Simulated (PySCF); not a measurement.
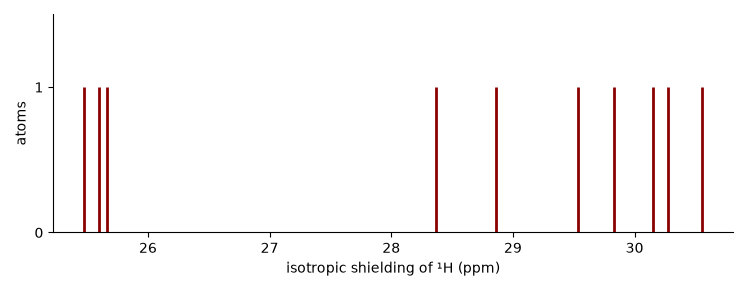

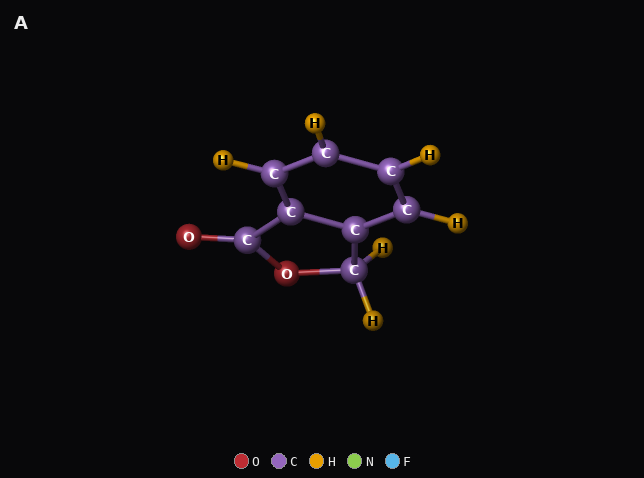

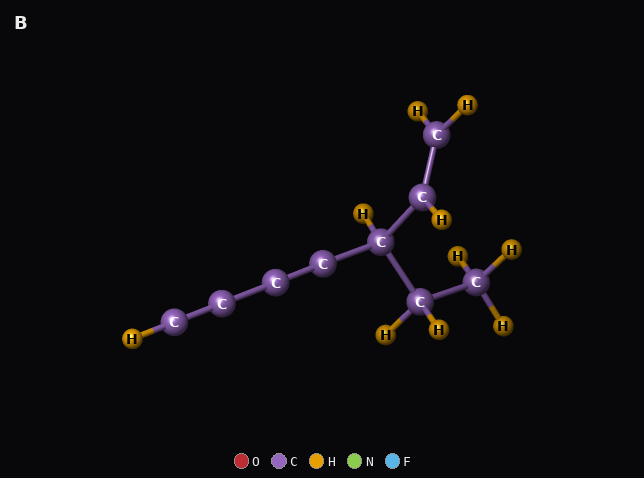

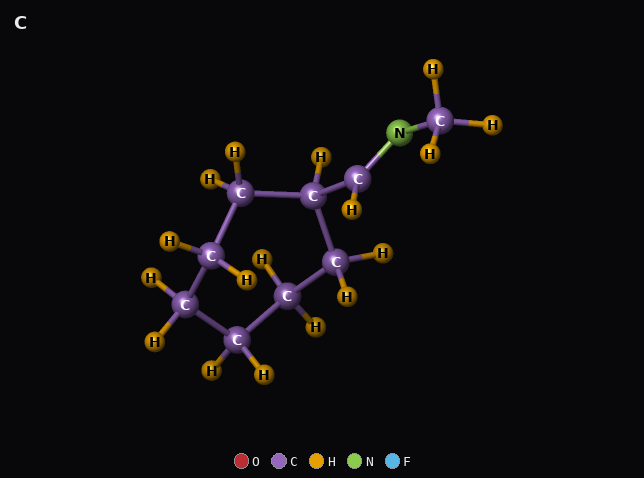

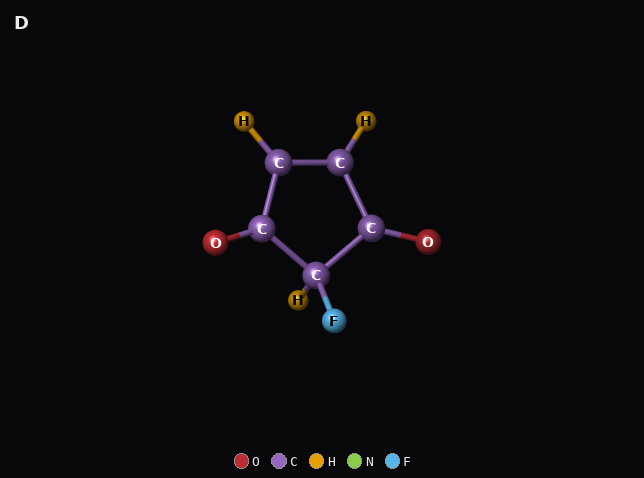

The sticks are computed shieldings of one of the molecules, for one fixed geometry (PBE0-D3(BJ)/def2-SVP) with near-equal lines merged to their mean. Low shielding means a high chemical shift. Method: GIAO PBE0/pcSseg-1 NMR shielding, non-relativistic, IEF-PCM dimethylsulfoxide (PySCF 2.14.0).

Match the spectrum to a structure.

B, `C#CC#C[C@@H](C=C)CC`. Its 10 H atoms give lines at 25.48, 25.60, 25.66, 28.37, 28.86, 29.54, 29.83, 30.15, 30.28, 30.55 ppm.

Cost: 4 timed runs behind this (PBE0/pcSseg-1 NMR shielding; inputs of 11 to 27 atoms) took 13 to 64 s of wall time each, on one thread of Arm Neoverse V1 or Arm Neoverse V2. The hosts were shared, so the times are rough.
